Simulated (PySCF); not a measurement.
C$_{4}$H$_{14}$OSi$_{2}$ (SMILES COCCC([SiH3])[SiH3])

```json
{"atom": "C", "x (Å)": "2.5250", "y (Å)": "1.5362", "z (Å)": "-0.1321"}
{"atom": "O", "x (Å)": "1.4298", "y (Å)": "0.7326", "z (Å)": "-0.4747"}
{"atom": "C", "x (Å)": "1.4760", "y (Å)": "-0.5603", "z (Å)": "0.0804"}
{"atom": "C", "x (Å)": "0.1390", "y (Å)": "-1.2265", "z (Å)": "-0.2065"}
{"atom": "C", "x (Å)": "-1.0000", "y (Å)": "-0.5522", "z (Å)": "0.5527"}
{"atom": "Si", "x (Å)": "-2.6528", "y (Å)": "-1.3881", "z (Å)": "0.1226"}
{"atom": "Si", "x (Å)": "-1.0288", "y (Å)": "1.3421", "z (Å)": "0.2957"}
{"atom": "H", "x (Å)": "2.3724", "y (Å)": "2.4975", "z (Å)": "-0.6179"}
{"atom": "H", "x (Å)": "3.4638", "y (Å)": "1.0916", "z (Å)": "-0.4845"}
{"atom": "H", "x (Å)": "2.5897", "y (Å)": "1.6829", "z (Å)": "0.9536"}
{"atom": "H", "x (Å)": "1.6462", "y (Å)": "-0.5001", "z (Å)": "1.1672"}
{"atom": "H", "x (Å)": "2.3070", "y (Å)": "-1.1294", "z (Å)": "-0.3659"}
{"atom": "H", "x (Å)": "0.2089", "y (Å)": "-2.2850", "z (Å)": "0.0598"}
{"atom": "H", "x (Å)": "-0.0410", "y (Å)": "-1.1613", "z (Å)": "-1.2815"}
{"atom": "H", "x (Å)": "-0.8253", "y (Å)": "-0.7186", "z (Å)": "1.6222"}
{"atom": "H", "x (Å)": "-3.7211", "y (Å)": "-0.8854", "z (Å)": "0.9859"}
{"atom": "H", "x (Å)": "-2.5254", "y (Å)": "-2.8368", "z (Å)": "0.3348"}
{"atom": "H", "x (Å)": "-2.9897", "y (Å)": "-1.1554", "z (Å)": "-1.2830"}
{"atom": "H", "x (Å)": "-2.3638", "y (Å)": "1.7747", "z (Å)": "0.7531"}
{"atom": "H", "x (Å)": "-0.9187", "y (Å)": "1.7100", "z (Å)": "-1.1098"}
{"atom": "H", "x (Å)": "-0.1000", "y (Å)": "2.0483", "z (Å)": "1.1820"}
```

Geometry: GFN2-xTB.

Method: PBE0/pcSseg-1, SCF density, gas phase, non-relativistic (PySCF).

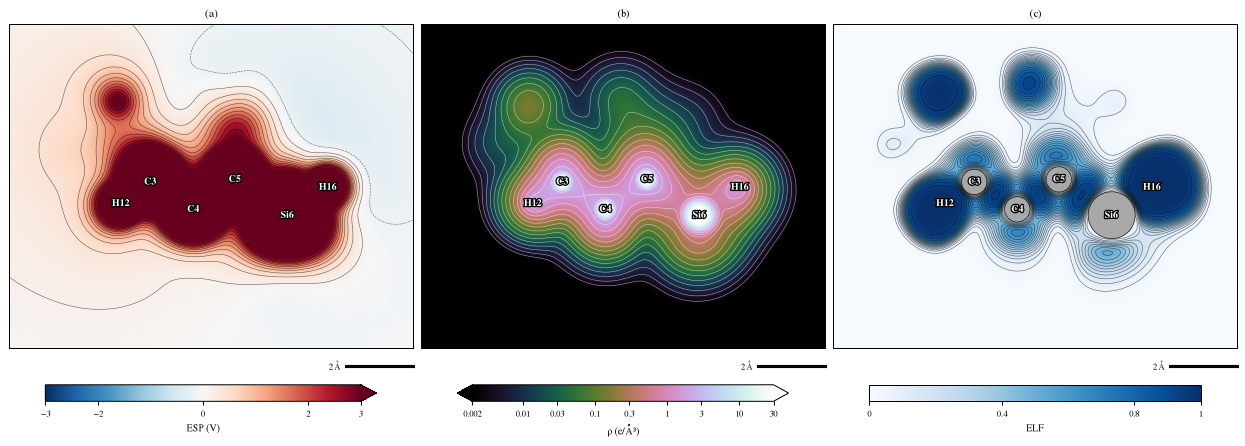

Figure 1. (a) electrostatic potential; (b) total electron density; (c) electron localisation function on the plane of atoms C4, C5 and Si6. Grey discs cover the atomic cores in the ELF map.

What does the map show?

Answer.
- Atoms in the plane: C, Si and H.
- C–C (1.52 Å): ρ at the midpoint is about 1.7 e/Å³; the ELF peaks at about 0.95 between the atoms; localised, covalent bonding.
- C–Si (1.90 Å): ρ is about 0.9 e/Å³ halfway; the ELF peaks at about 0.95 between the atoms; a shared electron pair.
- C–H (1.10 Å): ρ is about 2 e/Å³ halfway; the ELF climbs to about 1 towards the hydrogen, as it does in any bond to H (an ordinary covalent bond to hydrogen).
- Si–H (1.46 Å): ρ at the midpoint is about 0.81 e/Å³; the ELF climbs to about 1 towards the hydrogen.
- In this plane, outside the dense part of the molecule, the potential is most negative (−0.4 V) near H16.

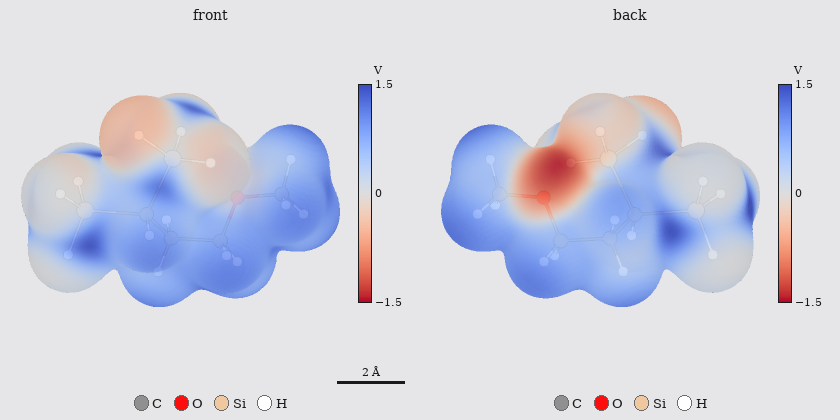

Figure 2. The molecular electrostatic potential painted on the density surface at 0.004 e/bohr³, seen from the front and from behind; red is negative and blue positive.

Where is the surface potential most negative and most positive?

Answer. The most negative region (about −1.4 V, or −32 kcal/mol for a unit charge) lies over O2, the most positive (about +1.4 V, or +32 kcal/mol for a unit charge) over Si6. O2 is a likely acceptor of a hydrogen bond.

How polar is the molecule by this calculation?

Answer. Its dipole moment is 2.81 D.

The PBE0/pcSseg-1 NMR shielding run behind this (21 atoms in its input) needed 83 s of wall time on one thread of Intel Xeon at 2.7 GHz, with a peak memory of 0.93 GiB. The host was shared with other jobs.
